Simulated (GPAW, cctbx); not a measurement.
# Convergence of structure factors with the k-point mesh: BeS

BeS (space group F4̄3m, No. 216); a = 4.889 Å. Three structure factors of the conventional cell, by PBE in GPAW, with meshes from 3 × 3 × 3 to 7 × 7 × 7 at a cutoff of 450 eV. The geometry is the one relaxed with PBE.

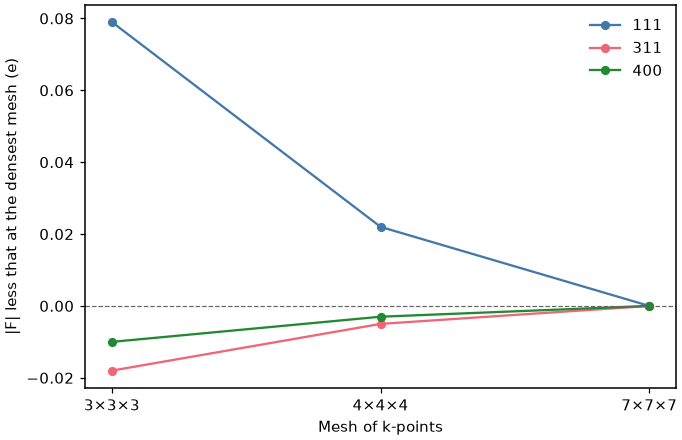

At 3 × 3 × 3 the worst of the three is off by 0.079 e from the last run. At 4 × 4 × 4, the last step before it, the difference is 0.022 e at most. Bonding changes these structure factors by 0.82, 0.40 and 0.23 e.

Unless a measurement is named, the values are calculated.

Wall times of the underlying runs (BeS), on shared hosts:

| program | run | level | atoms | k-mesh | cutoff | hardware | runs | wall time |
| --- | --- | --- | --- | --- | --- | --- | --- | --- |
| GPAW | SCF and density | PBE | 2 | 7×7×7 | 450 eV | 4 MPI ranks of Arm Neoverse V2 | 1 | 3.7 s |
| cctbx | structure factors | – | – | – | – | 1 thread of Arm Neoverse V2 | 3 | 0.24 to 0.26 s each |
| GPAW | SCF and density | PBE | 2 | 4×4×4 | 450 eV | 4 MPI ranks of Arm Neoverse V2 | 1 | 2.9 s |
| GPAW | SCF and density | PBE | 2 | 3×3×3 | 450 eV | 4 MPI ranks of Arm Neoverse V2 | 1 | 2.9 s |

Each time is that of one step. Some steps read the files of earlier runs, which need not all be listed here.
